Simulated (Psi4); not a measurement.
# B3LYP/def2-TZVP (density fitting, core potential) run of TaCl5 (tantalum pentachloride)

Aim: the vertical ionisation energy of TaCl5 (tantalum pentachloride) at B3LYP/def2-TZVP (density fitting, core potential), from 2 runs. 

The calculation is run with Psi4 1.11.

1 further run of the same task is left out (it didn't finish).

## 1. Starting point

The species is TaCl5 (6 atoms), meant as a singlet with charge 0. As SMILES, `Cl[Ta](Cl)(Cl)(Cl)Cl`. The coordinates come from a PBE0-D4/def2-TZVP relaxation.

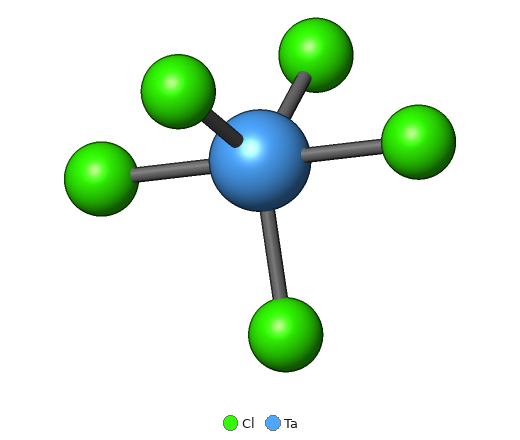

Viewed from a chosen angle; chlorine green, tantalum blue.

## 2. The energy at B3LYP/def2-TZVP (density fitting, core potential)

job.json reads:

```json
{
  "schema_name": "qcschema_input",
  "schema_version": 1,
  "molecule": {
    "schema_name": "qcschema_molecule",
    "schema_version": 2,
    "symbols": ["Cl", "Ta", "Cl", "Cl", "Cl", "Cl"],
    "geometry": [-1.78743525, -3.27353477, 2.13363308, -1.89e-05, 3.779e-05, 0.0, 0.16746753, -2.45613374, -3.62789621, -0.16797776, 2.45624712, 3.62783952, 4.27469277, 0.42601986, -0.09087693, -2.4867284, 2.84734484, -2.04268056],
    "molecular_charge": 0,
    "molecular_multiplicity": 1,
    "fix_symmetry": "c1",
    "fix_com": true,
    "fix_orientation": true
  },
  "driver": "energy",
  "model": {
    "method": "b3lyp",
    "basis": "def2-TZVP"
  },
  "keywords": {
    "puream": true,
    "e_convergence": 1e-09,
    "d_convergence": 1e-08,
    "scf_type": "df",
    "dft_radial_points": 99,
    "dft_spherical_points": 590,
    "scf_properties": ["WIBERG_LOWDIN_INDICES", "MULLIKEN_CHARGES", "MAYER_INDICES"]
  }
}
```

Command:

```sh
$ psi4 --qcschema job.json -n 1 --memory 2200MB
```

stdout (excerpt; [...] marks lines left out):

```text
[...]
    !!!  WARNING: ECP capability is in beta. Please check occupations closely.  !!!
[...]
  Running in c1 symmetry.
[...]
  Nuclear repulsion =  687.025810187545972
[...]
  Multiplicity = 1
[...]
  Nalpha       = 49
  Nbeta        = 49
[...]
    Number of basis functions: 225
[...]
   @DF-RKS iter   1: -2358.27065789545668   -7.84208e-02   3.62697e-03 DIIS/ADIIS
[...]
   @DF-RKS iter  13: -2358.49112097612806   -6.36646e-12   4.26211e-09 DIIS
[...]
    Orbital Energies [Eh]
    ---------------------
    Doubly Occupied:
       1A   -101.554252     2A   -101.554236     3A   -101.554231
       4A   -101.531140     5A   -101.531135     6A     -9.488266
       7A     -9.488251     8A     -9.488244     9A     -9.465416
      10A     -9.465406    11A     -7.245721    12A     -7.245704
      13A     -7.245700    14A     -7.243530    15A     -7.243515
      16A     -7.243511    17A     -7.242379    18A     -7.242364
      19A     -7.242360    20A     -7.222027    21A     -7.222023
      22A     -7.220505    23A     -7.220505    24A     -7.220502
      25A     -7.220501    26A     -2.858694    27A     -1.598737
      28A     -1.598735    29A     -1.595269    30A     -0.861114
      31A     -0.843831    32A     -0.843818    33A     -0.831514
      34A     -0.818543    35A     -0.451523    36A     -0.437170
[...]
  @DF-RKS Final Energy: -2358.49112097612806
   => Energetics <=
    Nuclear Repulsion Energy =            687.0258101875459715
    One-Electron Energy =               -4643.6366893576660004
    Two-Electron Energy =                1717.5393800792739967
    DFT Exchange-Correlation Energy =    -119.4196218852821687
    Empirical Dispersion Energy =           0.0000000000000000
    VV10 Nonlocal Energy =                  0.0000000000000000
    Total Energy =                      -2358.4911209761280588
[...]
 Multipole Moments:
 ------------------------------------------------------------------------------------
     Multipole            Electronic (a.u.)      Nuclear  (a.u.)        Total (a.u.)
 ------------------------------------------------------------------------------------
 L = 1.  Multiply by 2.5417464519 to convert [e a0] to [Debye]
 Dipole X            :          0.0001153            0.0000754            0.0001907
 Dipole Y            :          0.0005087           -0.0004725            0.0000362
 Dipole Z            :         -0.0002947            0.0003213            0.0000266
 Magnitude           :                                                    0.0001959
[...]
  Mulliken Charges: (a.u.)
   Center  Symbol    Alpha    Beta     Spin     Total
       1    CL     8.60547  8.60547  0.00000 -0.21095
       2    TA     5.92570  5.92570  0.00000  1.14860
       3    CL     8.62894  8.62894  0.00000 -0.25788
       4    CL     8.62894  8.62894  0.00000 -0.25788
       5    CL     8.60546  8.60546  0.00000 -0.21092
       6    CL     8.60548  8.60548  0.00000 -0.21096
   Total alpha = 49.00000, Total beta = 49.00000, Total charge = -0.00000
  Mayer Bond Indices:
[...]
```

The result, in JSON:

```text
{
 "driver": "energy",
 "model": {
  "method": "b3lyp",
  "basis": "def2-TZVP"
 },
 "success": true,
 "return_result": -2358.491120976128,
 "properties": {
  "calcinfo_nbasis": 225,
  "calcinfo_nmo": 225,
  "calcinfo_nalpha": 49,
  "calcinfo_nbeta": 49,
  "calcinfo_natom": 6,
  "nuclear_repulsion_energy": 687.025810187546,
  "return_energy": -2358.491120976128,
  "scf_one_electron_energy": -4643.636689357666,
  "scf_two_electron_energy": 1717.539380079274,
  "scf_xc_energy": -119.41962188528217,
  "scf_dipole_moment": [0.00019069985691189117, 3.620669331905191e-05, 2.658011865896981e-05],
  "scf_total_energy": -2358.491120976128,
  "scf_iterations": 13
 }
}
```

Wall time 58 s (1 thread of Intel Xeon Platinum 8259CL at 2.50GHz (Skylake/Cascade Lake), shared host); peak memory 1.2 GiB.

## 3. The doublet cation: energy and forces at UB3LYP/def2-TZVP (density fitting, core potential)

cl5ta.xyz reads:

```xyz
6
Cl5Ta
Cl    -0.945870    -1.732280     1.129070
Ta    -0.000010     0.000020     0.000000
Cl     0.088620    -1.299730    -1.919800
Cl    -0.088890     1.299790     1.919770
Cl     2.262070     0.225440    -0.048090
Cl    -1.315920     1.506750    -1.080940
```

cl5ta.py reads:

```python
import psi4

psi4.set_memory(2200000000)
psi4.set_num_threads(1)
psi4.set_output_file('psi4.out', False)

with open('cl5ta.xyz') as f:
    atoms = ''.join(f.readlines()[2:])
geom = psi4.geometry('1 2\n' + atoms + 'symmetry c1')

options = {'basis': 'def2-TZVP', 'reference': 'uks', 'puream': True, 'e_convergence': 1e-09, 'd_convergence': 1e-08, 'scf_type': 'df', 'dft_radial_points': 99, 'dft_spherical_points': 590, 'maxiter': 100}
psi4.set_options(options)

e, wfn = psi4.gradient("b3lyp", return_wfn=True)
psi4.oeprop(wfn, "MULLIKEN_CHARGES", "WIBERG_LOWDIN_INDICES", "LOWDIN_CHARGES", title="B3LYP")
print('gradient / Eh bohr^-1')
print(e.np.round(6))
print(f'energy = {wfn.energy():.10f} Eh')
```

Command:

```sh
$ python cl5ta.py
```

psi4.out (excerpt; [...] marks lines left out):

```text
[...]
    !!!  WARNING: ECP capability is in beta. Please check occupations closely.  !!!
[...]
  Running in c1 symmetry.
[...]
  Nuclear repulsion =  687.025809757522211
[...]
  Multiplicity = 2
[...]
  Nalpha       = 49
  Nbeta        = 48
[...]
    Number of basis functions: 225
[...]
   @DF-UKS iter   1: -2357.90866642505489    2.79400e-01   3.28404e-03 ADIIS/DIIS
[...]
   @DF-UKS iter  26: -2358.09267086311411   -4.54747e-11   9.61998e-09 DIIS
[...]
   @S^2 Observed:                7.580310817E-01
[...]
  @DF-UKS Final Energy: -2358.09267086311411
   => Energetics <=
    Nuclear Repulsion Energy =            687.0258097575222109
    One-Electron Energy =               -4624.3720454387857899
    Two-Electron Energy =                1698.3787881671680680
    DFT Exchange-Correlation Energy =    -119.1252233490186114
    Empirical Dispersion Energy =           0.0000000000000000
    VV10 Nonlocal Energy =                  0.0000000000000000
    Total Energy =                      -2358.0926708631141082
[...]
 Multipole Moments:
 ------------------------------------------------------------------------------------
     Multipole            Electronic (a.u.)      Nuclear  (a.u.)        Total (a.u.)
 ------------------------------------------------------------------------------------
 L = 1.  Multiply by 2.5417464519 to convert [e a0] to [Debye]
 Dipole X            :          0.2472890            0.0008354            0.2481244
 Dipole Y            :          0.0270237           -0.0018101            0.0252136
 Dipole Z            :         -0.0058441            0.0001392           -0.0057049
 Magnitude           :                                                    0.2494675
[...]
  -Total Gradient:
     Atom            X                  Y                   Z
    ------   -----------------  -----------------  -----------------
       1        0.002481523758    -0.001301876718     0.000996082804
       2        0.012287966564     0.001259409520    -0.000293059045
       3       -0.006098362871     0.006333092409     0.010327378766
       4       -0.005155833594    -0.007474371322    -0.010068381719
       5       -0.005695833715    -0.000558557288     0.000115325092
       6        0.002167960038     0.001760552056    -0.001090254789
[...]
```

Standard output:

```text
gradient / Eh bohr^-1
[[ 0.002482 -0.001302  0.000996]
 [ 0.012288  0.001259 -0.000293]
 [-0.006098  0.006333  0.010327]
 [-0.005156 -0.007474 -0.010068]
 [-0.005696 -0.000559  0.000115]
 [ 0.002168  0.001761 -0.00109 ]]
energy = -2358.0926708631 Eh
```

It took 3.1 min on 1 thread of Intel Xeon Platinum 8259CL at 2.50GHz (Skylake/Cascade Lake), shared host; peak memory 1.2 GiB.

## 4. Results

Level: B3LYP/def2-TZVP (density fitting, core potential).

| quantity | value |
| --- | --- |
| singlet TaCl5: total energy | -2358.49112 Eh |
| singlet TaCl5: dipole moment | 0.00 D |
| singlet TaCl5: HOMO energy | -8.89 eV |
| singlet TaCl5: LUMO energy | -3.87 eV |
| singlet TaCl5: HOMO–LUMO gap | 5.03 eV |
| doublet cation: total energy | -2358.09267 Eh |
| doublet cation: HOMO energy (highest over α and β) | -13.79 eV |
| doublet cation: LUMO energy (lowest over α and β) | -12.79 eV |
| doublet cation: ⟨S²⟩ | 0.758 |
| doublet cation: largest force on an atom | 0.697 eV/Å |
| vertical ionisation energy (to the doublet cation) | 10.842 eV |

**Reading.** Removing an electron at fixed nuclei costs 10.84 eV (1046 kJ/mol). The negative HOMO energy of the first species, 8.89 eV, lies 1.95 eV below that difference. Mulliken charges (singlet TaCl5) run from -0.26 on Cl3 to +1.15 on Ta2.
